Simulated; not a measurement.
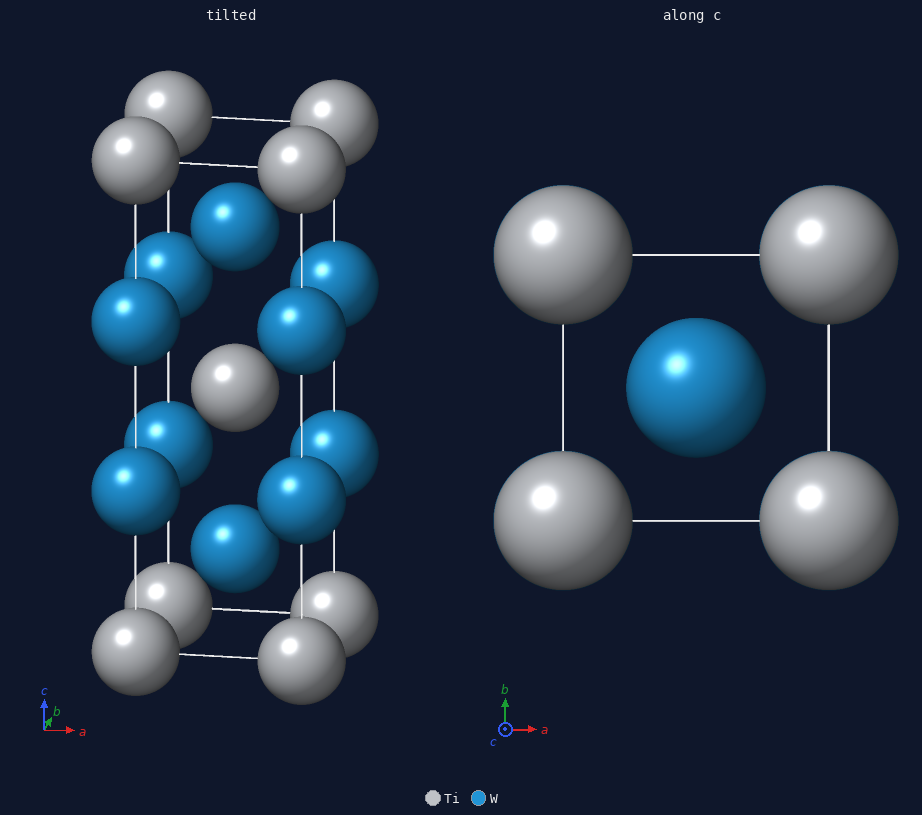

Drawn in the spheres-only manner and seen slightly off an axis and along the c axis. The lines enclose the conventional unit cell; boundary atoms appear with their images.

TiW2, space group I4/mmm (No. 139), a = 3.174 Å, b = 3.174 Å, c = 9.599 Å, α = 90.00°, β = 90.00°, γ = 90.00°. It goes back to a structure type filled with these elements by a generator (whether the compound takes this form wasn't checked). Earlier steps of the study, as a rule a relaxation of our own, may have changed the cell and positions, so they can lie some per cent off the listed ones. A calculation with the program used it as input.

This one geometry was computed with an electronic-structure code (DFT, plane waves, PAW) at four levels of theory: PBE, r2SCAN, PBEsol and PBE with spin-orbit coupling.

### Which level gives the highest pressure at this volume, and what does that say about its equilibrium volume?

Highest: PBE (0.0 GPa) and PBE with spin-orbit coupling (0.1 GPa), which points to the largest equilibrium volume. Lowest, with the smallest volume: PBEsol (-7.3 GPa). Levels within 0.5 GPa of each other can't be told apart.

### How does the band gap change with the level of theory?

All levels give a metal.

### Collect the results in a table.

| level | cutoff (eV) | k-mesh of the run's cell | gap (eV) | pressure (GPa) |
| --- | --- | --- | --- | --- |
| PBE | 420 | 20×20×20 | metal | 0.0 |
| r2SCAN | 500 | 20×20×20 | metal | -3.1 |
| PBEsol | 420 | 20×20×20 | metal | -7.3 |
| PBE with spin-orbit coupling | 420 | 20×20×20 | metal | 0.1 |

Gaps are taken on the k-mesh, the band path or extra points of each run.

Wall-clock times with 3 atoms in the input: PBE single point, 55 s; PBEsol single point, 70 s; r2SCAN single point, 1.7 min; PBE single point with spin-orbit coupling, 2.8 min. They ran on one thread of AMD EPYC 9R45 (Zen 5). Launch command: `dft run input.yaml --threads 1 --pin off --max-ram 3072MiB --backend cpu --events-out ev --progress --plain --runs-dir out`. Each time covers all that its run computed. The hosts were shared, so the times are rough. The program was a development build.
